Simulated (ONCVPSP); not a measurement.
## Run report: Pb, pseudopotential generation

System: lead (Pb, Z = 82), core [Xe] 4f14, reference valence 5d10 6s2 6p2, valence charge 14.
Method: ONCV potential, LDA (Perdew-Wang 92), fully relativistic, made with ONCVPSP 4.0.1.

The input:
```
# ATOM AND REFERENCE CONFIGURATION
# atsym  z   nc   nv     iexc    psfile
  Pb 82.00   12    3  -001012      upf
#
#   n    l    f
    1    0    2.00
    2    0    2.00
    2    1    6.00
    3    0    2.00
    3    1    6.00
    3    2   10.00
    4    0    2.00
    4    1    6.00
    4    2   10.00
    4    3   14.00
    5    0    2.00
    5    1    6.00
    5    2   10.00
    6    0    2.00
    6    1    2.00
#
# PSEUDOPOTENTIAL AND OPTIMIZATION
# lmax
    2
#
#   l,   rc,      ep,       ncon, nbas, qcut
    0    1.50    0.00    4    7    3.50
    1    2.60    0.00    4    8    2.90
    2    1.55    0.00    5   10    9.00
#
# LOCAL POTENTIAL
# lloc, lpopt,  rc(5),   dvloc0
    4    5    1.10   -1.00
#
# VANDERBILT-KLEINMAN-BYLANDER PROJECTORs
# l, nproj, debl
    0    2    1.10
    1    2    3.40
    2    1    3.80
#
# MODEL CORE CHARGE
# icmod, fcfact, rcfact
    0    0.00    0.00
#
# LOG DERIVATIVE ANALYSIS
# epsh1, epsh2, depsh
   -2.00    5.00    0.02
#
# OUTPUT GRID
# rlmax, drl
    6.00    0.01
#
# TEST CONFIGURATIONS
# ncnf
    4
# nvcnf
#   n    l    f
    3
    5    2   10.00
    6    0    2.00
    6    1    1.00
#
    3
    5    2   10.00
    6    0    2.00
    6    1    0.00
#
    3
    5    2   10.00
    6    0    1.00
    6    1    0.00
#
    3
    5    2   10.00
    6    0    1.00
    6    1    2.00
#
```

Hardware: 1 CPU thread, shared host.

Run as:
```bash
oncvpspr.x < Pb.dat > Pb.out
```

Output (extracts):
```
ONCVPSP  (Optimized Norm-Conservinng Vanderbilt PSeudopotential)
relativistic version 4.0.1

#   n    l    f        energy (Ha)
    1    0    2.00    -3.2307238D+03
    2    0    2.00    -5.7739310D+02
    2    1    6.00    -4.7419757D+02    -5.5459181D+02
    3    0    2.00    -1.3856985D+02
    3    1    6.00    -1.1033503D+02    -1.2826895D+02
    3    2   10.00    -8.9546861D+01    -9.3365424D+01
    4    0    2.00    -3.1339792D+01
    4    1    6.00    -2.2485297D+01    -2.6884712D+01
    4    2   10.00    -1.4398607D+01    -1.5219587D+01
    4    3   14.00    -4.7965801D+00    -4.9816238D+00
    5    0    2.00    -5.2896948D+00
    5    1    6.00    -2.9338669D+00    -3.7639335D+00
    5    2   10.00    -7.4133779D-01    -8.3693436D-01
    6    0    2.00    -4.5071493D-01
    6    1    2.00    -1.2181187D-01    -1.7714490D-01

Reference configufation results
  iterations    22
  all-electron total energy (Ha)   -2.09172827D+04

Begin loop to  construct optimized pseudo wave functions
and semi-local pseudopoentials for all angular momenta

   Wellstate for l =  0  n =  7 kap= -1
     eigenvalue =   0.6493
     asymptotic potential =   1.1493
     half-point radius =  3.9771

Calculating optimized projector #   1

 for l=   0

    Fraction of norm inside rc  0.128405
    Optimizing pswf for qcut=   3.50 a_B^-1,  ecut=   6.12 Ha

optimize: ERROR ps0norm > uunorm, code will stop
```

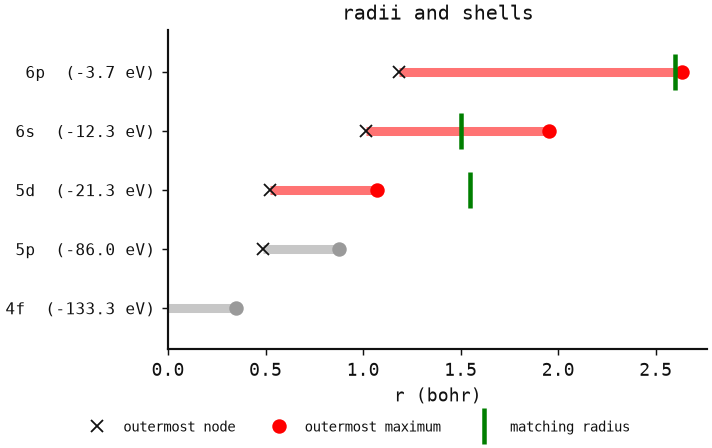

Figure 1. Outer shells of the all-electron reference atom: each bar runs from the outermost node (or the nucleus) to the outermost maximum of u(r); the tick is the radius chosen for the pseudo-wave. Shells without a tick have no pseudo-wave of their own. Levels, nodes and maxima are from ld1.x, scalar-relativistic.

- Radii against the shells: 5d: 1.55 bohr, outside the maximum; 6s: 1.50 bohr, between node and maximum; 6p: 2.60 bohr, between node and maximum.

Outcome:

- outcome: ended with an error

What went wrong:

The generator stopped with the message “optimize: ERROR ps0norm > uunorm, code will stop”. In words: the continuity conditions at rc already need more norm inside rc than the all-electron wave has, so norm conservation cannot be met. It was at work on the s channel when it stopped.

The ONCVPSP run behind this lasted 0.35 s of wall time on one thread (processor not recorded).
